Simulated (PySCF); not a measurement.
Excited-state calculation, with input and output: C3H8NOPSi

System: C3H8NOPSi.
Method: TDDFT OLYP/MINI, vertical, gas phase, core orbitals frozen in the response (PySCF 2.14.0).

The geometry comes from this level: GFN2-xTB. It belongs to a series of runs on one base structure; here: OLYP/MINI; 3 states; level_shift 0.1.

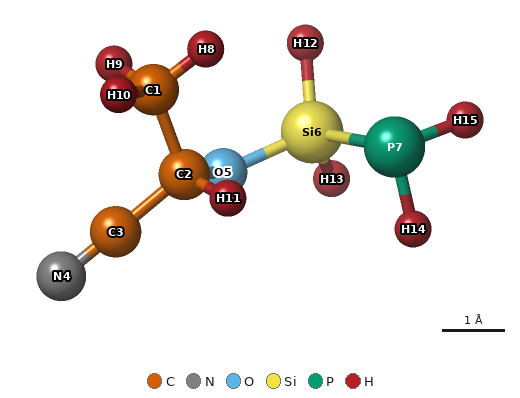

Figure 1. The structure as given in the input (ball-and-stick view, seen at a tilt; atoms are numbered from 1 in the order of the input).

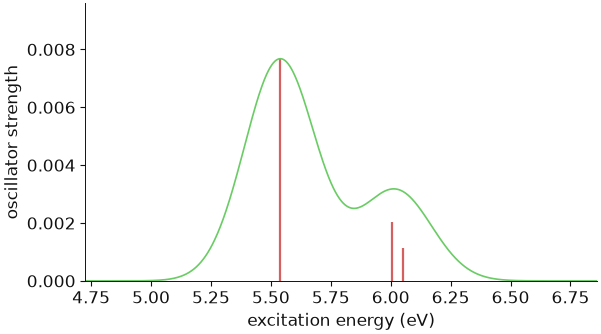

Figure 2. Computed excitations as sticks (degenerate states added up, dark ones marked on the axis), with a Gaussian envelope of 0.35 eV full width at half maximum, scaled to the tallest. Of the 3 states the lowest lies at 5.54 eV (f = 0.008); the strongest line is at 5.54 eV, or 224 nm (f = 0.008).

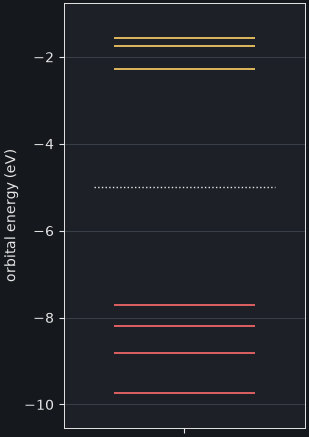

Figure 3. Orbital energies near the frontier; the dotted line parts filled from empty levels, and levels within 0.02 eV of each other stand side by side. Highest filled −7.71 eV, lowest empty −2.28 eV, 5.43 eV apart.

These pictures come from the run below.

### The input
```
{"job": {"kind": "uv", "xc": "OLYP", "basis": "MINI", "nstates": 3, "ntriplets": 5, "tda": false, "scf": {"level_shift": 0.1}}, "charge": 0, "multiplicity": 1}
C     -1.773582     0.228080     0.579008
C     -0.817110    -0.709290    -0.160160
C     -1.577250    -1.681176    -0.930793
N     -2.181343    -2.436590    -1.537980
O      0.030425    -0.016795    -1.034346
Si     1.269067     0.959536    -0.647979
P      2.206524     0.177815     1.238845
H     -1.198074     0.884983     1.227558
H     -2.323894     0.829910    -0.140828
H     -2.475603    -0.346732     1.177930
H     -0.206908    -1.264890     0.575031
H      0.802558     2.315218    -0.337163
H      2.036513     0.877248    -1.881172
H      2.917023    -0.844214     0.633452
H      3.287242     1.034887     1.216685
```

The first line tells a small driver script what to run in PySCF; the rest is the geometry in Å.

Launch command:
```bash
OMP_NUM_THREADS=1 python <driver script> task.json out
```

### Log
```
final grid: 122656 points
cycle   1  E = -874.2813162623  dE =  8.163e-01  |g| = 6.878e-01  |ddm| = 5.837e+00
cycle   2  E = -873.9986412839  dE =  2.827e-01  |g| = 1.269e+00  |ddm| = 3.044e+00
cycle   3  E = -874.4292566865  dE = -4.306e-01  |g| = 2.292e-01  |ddm| = 1.508e+00
cycle   4  E = -874.4450984319  dE = -1.584e-02  |g| = 7.575e-02  |ddm| = 3.961e-01
cycle   5  E = -874.4467476027  dE = -1.649e-03  |g| = 1.464e-02  |ddm| = 1.036e-01
cycle   6  E = -874.4468283518  dE = -8.075e-05  |g| = 2.550e-03  |ddm| = 3.405e-02
cycle   7  E = -874.4468303760  dE = -2.024e-06  |g| = 1.186e-03  |ddm| = 6.769e-03
cycle   8  E = -874.4468308351  dE = -4.591e-07  |g| = 2.787e-04  |ddm| = 1.991e-03
cycle   9  E = -874.4468308610  dE = -2.589e-08  |g| = 6.200e-05  |ddm| = 4.948e-04
cycle  10  E = -874.4468308622  dE = -1.244e-09  |g| = 1.138e-05  |ddm| = 1.054e-04
cycle  11  E = -874.4468308623  dE = -5.161e-11  |g| = 2.281e-06  |ddm| = 2.476e-05
level shift removed, Fock matrix diagonalised once more
converged SCF energy = -874.4468308623

Static polarisability (au): isotropic 61.231, principal 48.074 57.072 78.548

Singlet excitations
state   eV       nm        f      main configurations
  1   5.5384    223.9   0.00768   H->L 0.96
  2   6.0034    206.5   0.00203   H->L+1 0.98
  3   6.0493    205.0   0.00115   H-1->L 0.97

Triplet excitations (Tamm-Dancoff, eV): 5.3168 5.7256 5.8157 5.9350 6.3469
```

### Summary

| quantity | value |
| --- | --- |
| outcome | converged |
| total energy | −874.446831 hartree |
| HOMO | −7.71 eV |
| LUMO | −2.28 eV |
| dipole moment | 3.22 D |
| mean polarisability | 61.23 a.u. |
| lowest singlet excitation | 5.54 eV |
| hardware | 1 CPU thread, shared host |
| wall time | 5.5 s |
| peak memory | 0.35 GiB |

### Notes

Settings chosen away from the usual ones: OLYP/MINI; 3 states; level_shift 0.1.

Hardware used: one thread of Intel Xeon 6975P-C. The machine was shared with other jobs.
